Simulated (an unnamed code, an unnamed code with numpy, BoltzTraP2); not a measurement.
# Mg3PN (invented, started as antiperovskite): |S| of holes against n = N_ionised, fitted and tested on a withheld row

System: Mg3PN (invented, started as antiperovskite), 1 P, 1 N and 3 Mg in the cell, space group Pm-3m. Cell as run: a = 4.106, b = 4.106, c = 4.106 Å, angles 90.0, 90.0, 90.0°, 5 atoms. From the study “Mg3PN (invented, started as antiperovskite): polar coupling, polarons and model mobilities”.

Method: DFT LDA, scalar-relativistic, plane waves, PAW (unnamed code). Settings shared by all rows: cutoff 420 eV. The relaxation-time mobilities include in-scattering, computed again from the inputs after a first pass without it. The continuum model cannot tell whether a carrier traps itself on a few atoms, as holes do in many halides and oxides. Two models stand side by side: the polaron model dresses the carrier and counts polar modes alone, while the relaxation-time model keeps the bare mass and adds acoustic and impurity scattering, so their mobilities need not agree. Hellwarth's formula also reads low where kT is well under the phonon energy, by about 3kT/2ħω. These are closed-form models on parabolic, isotropic bands, good for trends.

Parabolic valleys; elastic rates added, polar scattering with in-scattering (Rode's ladder).

Results; the value marked ? is withheld:

```csv
n = N_ionised (cm⁻³),|S| of holes (μV/K)
1.000e15,1093
1.000e16,894
1.000e17,?
1.000e18,500
1.000e19,309
1.000e20,139
```

Q: Choose a law, fit it, and give the withheld |S| of holes (n = N_ionised = 1.000e17 cm⁻³).

**Law.** For a non-degenerate semiconductor the Seebeck coefficient moves by (k/e) ln 10 = 198 μV/K for each decade of carriers, a straight line in log10 n. Only rows with |S| over 200 μV/K (a picked bound, near the onset of degeneracy) and past any maximum of |S| are used. In symbols, S = c0 + c1 log10 n, with |S| of holes in μV/K.

**Fit.** Least squares on 4 rows: the means are 17 for log10 n and 699 for the value; the sums about the means are Sxx = 10 and Sxy = -1962. So c1 = Sxy/Sxx = -196.2 and c0 = 699 − c1 × 17 = 4034.4.

```csv
n = N_ionised (cm⁻³),log10 n,computed,fit,computed − fit
1.000e15,15,1093,1091.4,1.6
1.000e16,16,894,895.2,-1.2
1.000e18,18,500,502.8,-2.8
1.000e19,19,309,306.6,2.4
```

The slope is -196 μV/K a decade, 99 % of the non-degenerate 198.

**Prediction.** At n = N_ionised = 1.000e17 cm⁻³, log10 n = 17, so the law predicts 699.0 μV/K. The computed value is 696 μV/K, 3.0 below the prediction (0.4 % of it). The row lies between fitted rows, so this is an interpolation. The miss is 1.4 times the rms residual of the fit, 2.1.

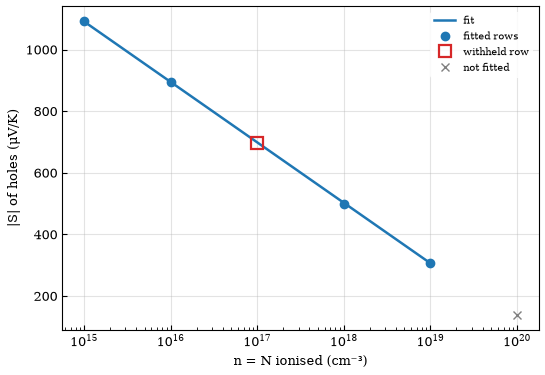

The rows, the fitted law and the withheld row.

Wall times in the study that this comes from, which may hold more runs than are used here (LDA, Mg3PN, 5 atoms), all on 4 threads of Intel Xeon Platinum 8488C (Sapphire Rapids), shared host:

| program | run | k-mesh | cutoff | dense mesh | runs | wall time |
| --- | --- | --- | --- | --- | --- | --- |
| unnamed code | SCF | 4×4×4 | 420 eV | – | 1 | 0.45 s |
| unnamed code | cell relaxation | 6×6×6 | 420 eV | – | 1 | 2.6 s |
| unnamed code | cell relaxation | 8×8×8 | 420 eV | – | 2 | 1.4 to 2.5 s each |
| unnamed code | SCF | 8×8×8 | 420 eV | – | 1 | 0.96 s |
| unnamed code | SCF, dense-mesh levels and bands, from a saved state | 8×8×8 | 420 eV | 12×12×12 | 1 | 2.1 s |
| unnamed code | SCF and states at listed k-points, from a saved state | 8×8×8 | 420 eV | – | 1 | 3.1 s |
| BoltzTraP2 | BoltzTraP2 interpolation and integration | – | – | 12×12×12 | 1 | 4.3 s |
| unnamed code | SCF and states at listed k-points | 6×6×6 | 420 eV | – | 6 | 0.72 to 1.1 s each |
| unnamed code | SCF | 6×6×6 | 420 eV | – | 1 | 0.79 s |
| unnamed code | DFPT phonons | 8×8×8 | 420 eV | – | 1 | 37 s |

[Launcher and loader lines and one remark on files are left out of these logs.]

[Logs are printed without paths, hosts, clocks, repeated set-up lines and the standing remarks that a program may print on its own settings, such as how far it seeks lower states.]

[Hosts, paths, dates, database ids (printed as entryN), source tags and the programs' standing remarks are cut or masked in the printed files.]
